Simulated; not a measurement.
# Ligand exchange: SnH3F + Cd(CH3)(SH) → SnH3(SH) + Cd(CH3)F

Species: SnH3F `[F][SnH3]`, singlet; Cd(CH3)(SH), singlet; SnH3(SH), singlet; Cd(CH3)F, singlet. The partners trade F for SH: Sn–F and Cd–SH bonds give way to Sn–SH and Cd–F.

Shapes, held fixed at every level: PBE0-D4/def2-TZVP. Programs: an electronic-structure code. Electronic energies: no zero-point or thermal term.

| level | kind | ΔE (kJ/mol) | less CCSD(T)/def2-TZVPP | core time (sum over the molecules) |
| --- | --- | --- | --- | --- |
| HF/def2-SVP | Hartree–Fock | +36.8 | +2.2 | – |
| HF/def2-TZVPP | Hartree–Fock | +42.9 | +8.3 | – |
| r2SCAN-D4/def2-TZVPP | meta-GGA | +32.6 | -2.0 | 30 s |
| B3LYP-D4/def2-TZVPP | global hybrid | +32.4 | -2.2 | 26 s |
| PBE0-D4/def2-TZVPP | global hybrid | +32.9 | -1.7 | 16 s |
| wB97X-V/def2-TZVPP | range-separated hybrid | +34.5 | -0.1 | 52 s |
| B2PLYP/def2-TZVPP | double hybrid | +34.9 | +0.3 | 32 s |
| CCSD(T)/def2-TZVPP | coupled cluster or CI | +34.6 | 0.0 | 7.2 min |

The highest level, CCSD(T)/def2-TZVPP, gives ΔE = +34.6 kJ/mol; the levels span +32.4 to +42.9. The column of differences is taken from that level and isn't an error. No measured value is set beside it here. For atoms past krypton def2 sets carry core potentials with scalar relativity. Correlated rows may include outer-core shells of Cd, Sn, which these sets cover unevenly. Core time is wall time times threads, on shared x86 and Arm servers, and rough.

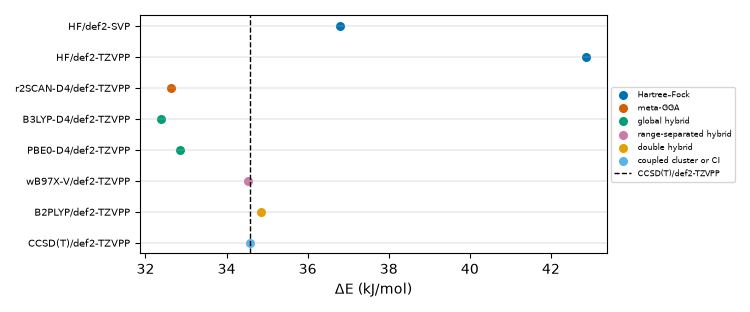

The values of the table, level by level.

Run times: 31 timed runs behind this (inputs of 5 to 7 atoms) took 0.8 s to 1.9 min of wall time each (median 4.1 s), on 2 threads (processor not recorded). Among them: PBE0-D4/def2-TZVPP single point (4 runs), 0.85 to 4.1 s each; CCSD(T)/def2-SVP single point (4 runs), 0.8 to 9.5 s each; wB97X-V/def2-TZVPP single point (4 runs), 2.6 to 14 s each; CCSD(T)/def2-TZVPP single point (4 runs), 7 s to 1.9 min each. Each time covers all that its run computed. The program was a development build.
